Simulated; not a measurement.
# GaN: what the fields show

```
Ga N
1.0
     0.00000   -2.24895   -2.24895
     0.00000    2.24895   -2.24895
     4.47542    0.00000    0.00000
Ga N
2 2
Direct
  0.50000 0.50000 0.50000
  0.00000 0.00000 0.00000
  0.50000 0.00000 0.25000
  0.00000 0.50000 0.75000
```

Space group I-4m2; started from the zincblende prototype, which need not be the ambient phase; changed on purpose from its base cell (uniaxial x strain -0.5%); computed pressure about 7 GPa in this cell.

Theory: DFT, PBE, plane waves, PAW.

Core electrons are frozen (PAW), and the valence fields are smoothed inside the atomic spheres.

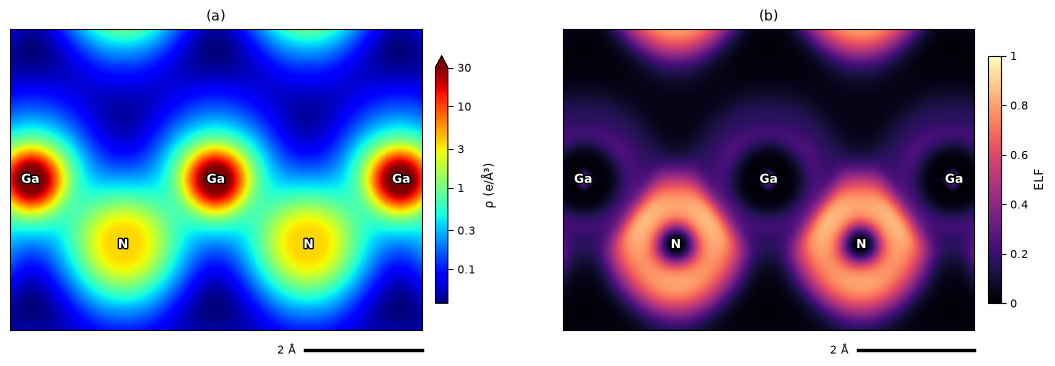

Figure 1. (a) valence charge density (pseudo); (b) ELF on the (100) plane of the conventional cell.

### Describe what can be read from this map.

The section cuts through Ga and N sites.
Ga–N (1.94 Å): ρ at the midpoint is about 0.75 e/Å³; the ELF peaks at about 0.85 in the valence shell of N, 0.7 Å from its nucleus, and is about 0.45 at the midpoint.
Between the atoms the lowest density in this plane is 0.04 e/Å³.

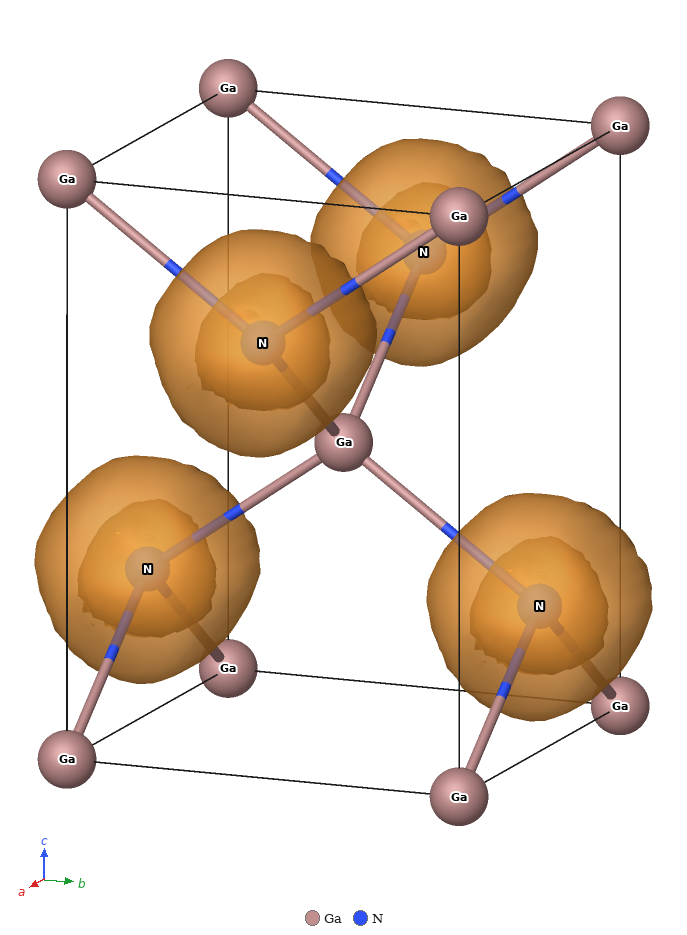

Figure 2. Isosurface of the ELF at 0.75 (orange), seen slightly off an axis. Only the valence region is drawn (cores and ρ < 0.01 e/Å³ removed). Sticks mark near contacts.

### Describe the localisation domains.

At this value the surface marks out two regions wrapped around N (the valence shell of each), counted in one cell of 4 atoms. Any copies at cell faces, edges or corners count once.

### Metal or insulator at this level of theory?

It is gapped, with a Kohn–Sham gap of 1.8 eV on the k-point mesh, an upper bound to the gap of this method.

Time and hardware: the PBE single point behind this (2 atoms in its input) took 1.8 s of wall time on 4 threads of Intel Xeon Platinum 8259CL (Skylake/Cascade Lake), with a peak memory of 0.39 GiB. The command was `dft run input.yaml --threads 4 --pin off --max-ram 4608MiB --backend cpu --events-out ev --progress --plain --runs-dir out`. The host was shared, so the time is rough. The program was a development build.
